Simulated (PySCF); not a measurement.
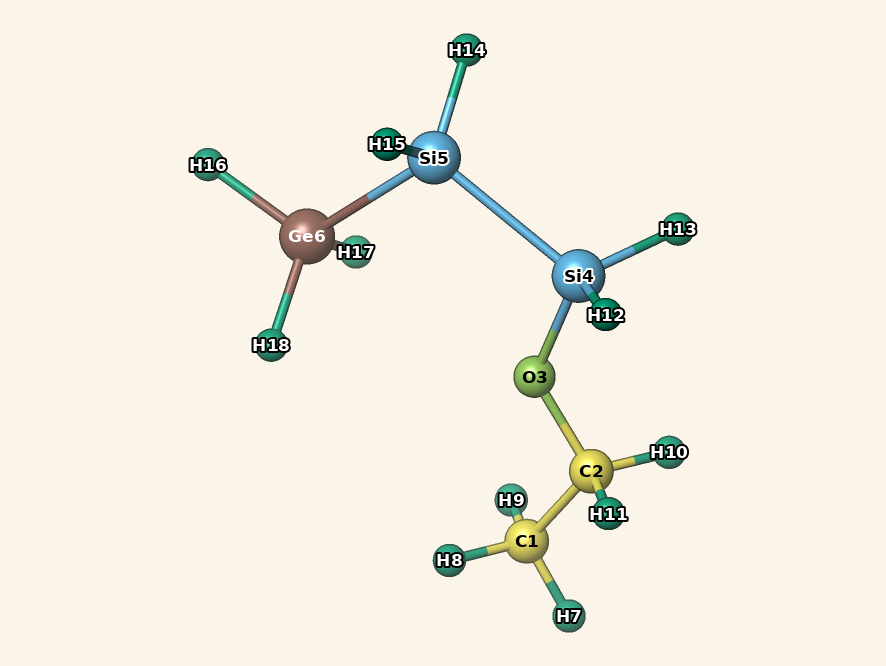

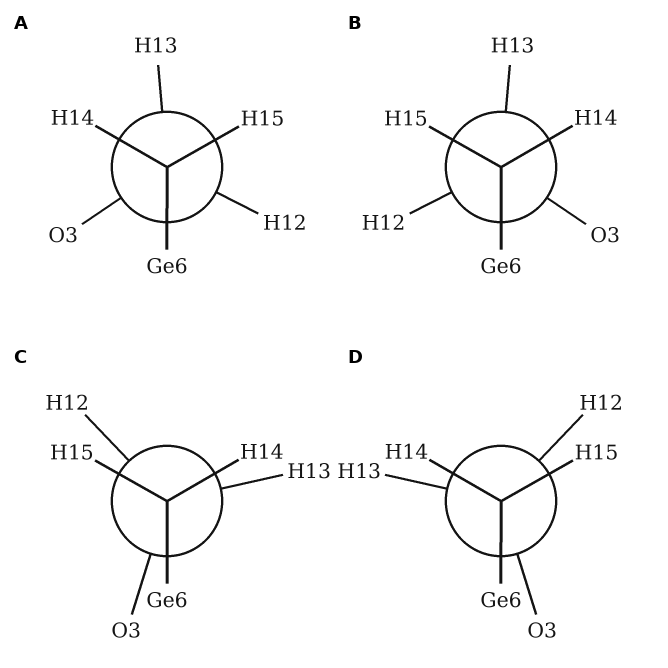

Depth is shown by fading: the farther an atom, the more it takes the colour of the background. Bonds that would overlap in a projection are set slightly apart. The geometry was computed by an optimisation with PBE0-D3(BJ)/def2-SVP. No frequency run is at hand to confirm it as a minimum.

Which Newman projection shows the view along Si5–Si4, with Si5 in front?

Answer. D. The torsion angle Ge6–Si5–Si4–O3 is −4°, synperiplanar (eclipsed).

Run time: the PBE0-D3(BJ)/def2-SVP geometry optimisation behind this (18 atoms in its input) took 4.6 min on one thread of Arm Neoverse V1, with a peak memory of 0.75 GiB. The host was shared, so the time is rough.
